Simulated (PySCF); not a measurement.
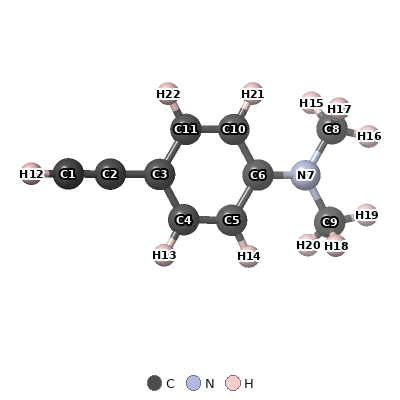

The molecule: C₁₀H₁₁N, SMILES C#Cc1ccc(N(C)C)cc1.

GIAO shifts, PBE0/pcSseg-1 (IEF-PCM tetrahydrofuran) with PySCF 2.14.0, at a PBE0-D3(BJ)/def2-SVP geometry (no frequency check), against TMS for ¹H, TMS for ¹³C and NH₃ for ¹⁵N computed at the same level (¹⁵N: a single molecule, while the usual scales start at liquid NH₃ or nitromethane; multiply bonded nitrogen can come out tens of ppm too deshielded). fully decoupled, line heights follow the number of nuclei, widths are arbitrary (no quadrupolar broadening); values of one conformer, averaged over methyl-type rotors and exact or near symmetry; other conformers aren't averaged in.

Q: Which ¹H signals does it give?

A: 4 signals.


| δ (ppm) | nuclei | atoms |
| --- | --- | --- |
| 7.62 | 2 | H13, H22 |
| 6.61 | 2 | H14, H21 |
| 3.41 | 1 | H12 |
| 3.04 | 6 | H15, H16, H17, H18, H19, H20 |

Q: Which ¹³C signals does it give?

A: 7 signals.


| δ (ppm) | nuclei | atoms |
| --- | --- | --- |
| 153.1 | 1 | C6 |
| 141.5 | 2 | C4, C11 |
| 114.9 | 2 | C5, C10 |
| 110.4 | 1 | C3 |
| 89.8 | 1 | C2 |
| 84.2 | 1 | C1 |
| 41.6 | 2 | C8, C9 |

Q: Predict the ¹⁵N spectrum.

A: 1 signal.


```
δ (ppm)  nuclei  atoms
   80.2       1     N7
```

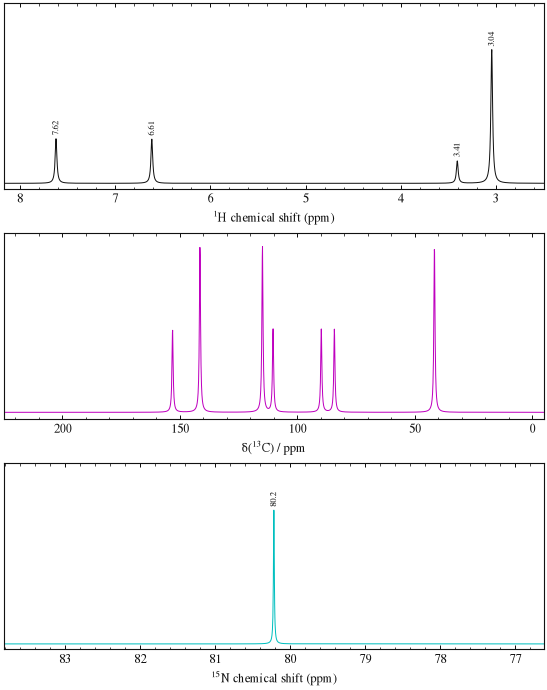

The PBE0/pcSseg-1 NMR shielding run behind this (22 atoms in its input) took 45 s (wall time) on one thread of Arm Neoverse V2, with a peak memory of 1.4 GiB. The host was shared with other jobs.
